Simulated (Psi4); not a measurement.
**Polarizability calculation, with input and output: RbCl**

System: RbCl, SMILES [Cl][Rb].
Method: HF/def2-SV(P), RHF, core potentials def2 (Psi4 1.11).

The geometry comes from this level: GFN2-xTB.

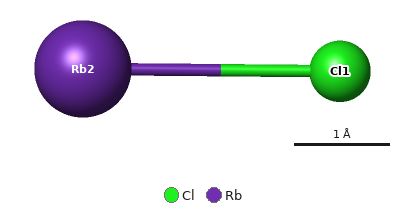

Figure 1. The structure (ball-and-stick view, seen on its broad side; atoms are numbered from 1 in the order of the input). Sticks mark near contacts. Bond lengths as drawn: Cl–Rb 2.71 Å.

**Summary**

| quantity | value |
| --- | --- |
| outcome | converged |
| total energy | −483.232776 hartree |
| basis functions | 42 |
| HOMO | −8.78 eV |
| LUMO | −0.24 eV |
| dipole moment | 10.50 D |
| hardware | 1 thread of Intel Xeon (Sapphire Rapids), 64 GiB of memory available, shared host |
| wall time | 3 s |
| peak memory | 0.19 GiB |

**The input (calc.dat)**
```
memory 1600 MB

molecule system {
  0 1
  Cl     0.00000000     0.00000000     0.00000000
  Rb     0.00000000     0.00000000     5.13026628
  units au
  symmetry c1
}

set {
  basis    def2-SV(P)
  puream   true
  scf_type pk
}

result = properties('hf', properties=['dipole_polarizabilities'])
```

Run as:
```bash
psi4 -n 1 calc.dat calc.out
```

**What the program printed**
```
Psi4 1.11 release

   => Loading Basis Set <=

    Name: DEF2-SV(P)
    Role: ORBITAL
    Keyword: BASIS

    !!!  WARNING: ECP capability is in beta. Please check occupations closely.  !!!

         ---------------------------------------------------------
                                   SCF
                              RHF Reference
                        1 Threads,   1525 MiB Core
         ---------------------------------------------------------

  ==> Geometry <==

    Molecular point group: c1
    Full point group: C_inf_v

    Geometry (in Bohr), charge = 0, multiplicity = 1:

       Center              X                  Y                   Z               Mass
    ------------   -----------------  -----------------  -----------------  -----------------
         CL           0.000000000000     0.000000000000    -3.633781758868    34.968852682000
         RB           0.000000000000     0.000000000000     1.496484521132    84.911789737900

  Running in c1 symmetry.

  Rotational constants: A = ************  B =      0.09235  C =      0.09235 [cm^-1]
  Rotational constants: A = ************  B =   2768.43801  C =   2768.43801 [MHz]
  Nuclear repulsion =   29.823013397269509

  Charge       = 0
  Multiplicity = 1
  Electrons    = 26
  Nalpha       = 13
  Nbeta        = 13

  ==> Algorithm <==

  SCF Algorithm Type is PK.
  DIIS enabled.
  MOM disabled.
  Fractional occupation disabled.
  Guess Type is SAD.
  Energy threshold   = 1.00e-06
  Density threshold  = 1.00e-06
  Integral threshold = 1.00e-12

  ==> Primary Basis <==

  Basis Set: DEF2-SV(P)
    Blend: DEF2-SV(P)
    Number of shells: 18
    Number of basis functions: 42
    Number of Cartesian functions: 45
    Spherical Harmonics?: true
    Max angular momentum: 2

  Core potential: DEF2-SV(P)
    Number of shells: 4
    Number of ECP primitives: 10
    Number of ECP core electrons: 28
    Max angular momentum: 3

  ==> Integral Setup <==

  Using in-core PK algorithm.
   Calculation information:
      Number of atoms:                   2
      Number of AO shells:              18
      Number of primitives:             33
      Number of atomic orbitals:        45
      Number of basis functions:        42

      Integral cutoff                 1.00e-12
      Number of threads:                 1

  Performing in-core PK
  Using 816312 doubles for integral storage.
  We computed 14702 shell quartets total.
  Whereas there are 14706 unique shell quartets.

  ==> DiskJK: Disk-Based J/K Matrices <==

    J tasked:                  Yes
    K tasked:                  Yes
    wK tasked:                  No
    Memory [MiB]:             1144
    Schwarz Cutoff:          1E-12

  Minimum eigenvalue in the overlap matrix is 4.0084959069E-02.
  Reciprocal condition number of the overlap matrix is 1.2596913946E-02.
    Using symmetric orthogonalization.

  ==> Pre-Iterations <==

  SCF Guess: Superposition of Atomic Densities via on-the-fly atomic UHF (no occupation information).

   -------------------------
    Irrep   Nso     Nmo
   -------------------------
     A         42      42
   -------------------------
    Total      42      42
   -------------------------

  ==> Iterations <==

                        Total Energy        Delta E     RMS |[F,P]|

   @RHF iter SAD:  -482.33002640000768   -4.82330e+02   0.00000e+00
   @RHF iter   1:  -483.18560774949975   -8.55581e-01   6.32915e-03 ADIIS/DIIS
   @RHF iter   2:  -483.22929555784924   -4.36878e-02   2.04364e-03 ADIIS/DIIS
   @RHF iter   3:  -483.23266508378862   -3.36953e-03   1.80061e-04 ADIIS/DIIS
   @RHF iter   4:  -483.23276141622631   -9.63324e-05   5.25941e-05 DIIS
   @RHF iter   5:  -483.23277457518594   -1.31590e-05   1.30941e-05 DIIS
   @RHF iter   6:  -483.23277552117816   -9.45992e-07   3.80722e-06 DIIS
   @RHF iter   7:  -483.23277558923110   -6.80529e-08   5.86675e-07 DIIS
  Energy and wave function converged.

  ==> Post-Iterations <==

    Orbital Energies [Eh]
    ---------------------

    Doubly Occupied:

       1A   -104.625993     2A    -10.387366     3A     -7.861161
       4A     -7.860711     5A     -7.860711     6A     -1.572065
       7A     -0.917827     8A     -0.808062     9A     -0.808062
      10A     -0.792374    11A     -0.327598    12A     -0.322515
      13A     -0.322515

    Virtual:

      14A     -0.008649    15A      0.026917    16A      0.026917
      17A      0.044113    18A      0.071812    19A      0.071812
      20A      0.084118    21A      0.109480    22A      0.109480
      23A      0.137728    24A      0.396577    25A      0.396577
      26A      0.400903    27A      0.400903    28A      0.411045
      29A      0.464745    30A      0.464745    31A      0.588129
      32A      0.765476    33A      0.953998    34A      1.187858
      35A      1.187858    36A      1.195830    37A      1.195830
      38A      1.219989    39A      1.317123    40A      1.317123
      41A      1.555117    42A     19.624028

    Final Occupation by Irrep:
              A
    DOCC [    13 ]
    NA   [    13 ]
    NB   [    13 ]

  @RHF Final Energy:  -483.23277558923110

   => Energetics <=

    Nuclear Repulsion Energy =             29.8230133972695093
    One-Electron Energy =                -737.1776282175046617
    Two-Electron Energy =                 224.1218392310040883
    Total Energy =                       -483.2327755892310961

Computation Completed

Properties will be evaluated at   0.000000,   0.000000,   0.000000 [a0]

Properties computed using the HF density matrix

 Multipole Moments:

 ------------------------------------------------------------------------------------
     Multipole            Electronic (a.u.)      Nuclear  (a.u.)        Total (a.u.)
 ------------------------------------------------------------------------------------

 L = 1.  Multiply by 2.5417464519 to convert [e a0] to [Debye]
 Dipole X            :         -0.0000000            0.0000000           -0.0000000
 Dipole Y            :          0.0000000            0.0000000            0.0000000
 Dipole Z            :         52.4370014          -48.3059292            4.1310722
 Magnitude           :                                                    4.1310722

 ------------------------------------------------------------------------------------

         ---------------------------------------------------------
                       CPSCF Linear Response Solver
         ---------------------------------------------------------

   ==> Requested Responses <==

    Dipole polarizabilities

   ==> Coupled-Perturbed RHF Solver <==

    Maxiter             =         100
    Convergence         =   1.000E-06
    Number of equations =           3
   -----------------------------------------------------
     Iter   Residual RMS      Max RMS  Remain  Time [s]
   -----------------------------------------------------
    Guess      2.019e+00    2.050e+00       3         0
        1      5.037e-01    5.539e-01       3         0
        2      1.378e-01    1.650e-01       3         0
        3      3.118e-02    4.134e-02       3         0
        4      4.904e-03    7.766e-03       3         0
        5      8.656e-04    1.452e-03       3         0
        6      1.646e-04    2.390e-04       3         0
        7      2.225e-05    3.767e-05       3         0
        8      3.432e-06    5.651e-06       3         0
        9      6.166e-07    1.082e-06       1         0
       10      3.064e-07    1.515e-07       0         0
   -----------------------------------------------------

    Solver has converged.

   ==> Response Properties <==

    => Dipole polarizabilities <=

              X          Y          Z
    ----- ---------- ---------- ----------
      X     23.97997    0.00000    0.00000
      Y      0.00000   23.97997   -0.00000
      Z      0.00000   -0.00000   28.98880

	total time  =          1 seconds =       0.02 minutes

    Psi4 run time: 0:00:01.19
```

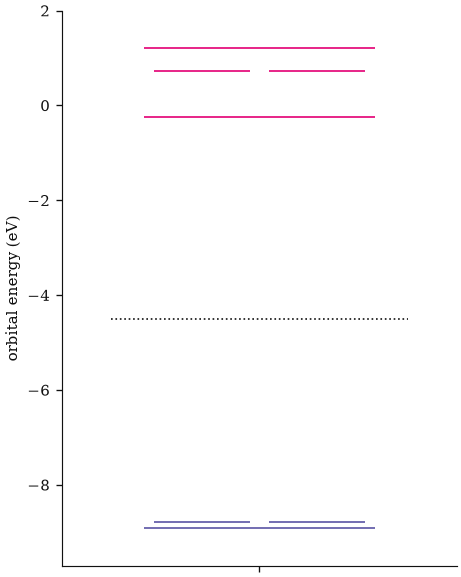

Figure 2. Orbital energies near the frontier; the dotted line parts filled from empty levels, and levels within 0.02 eV of each other stand side by side. Highest filled −8.78 eV, lowest empty −0.24 eV, 8.54 eV apart.
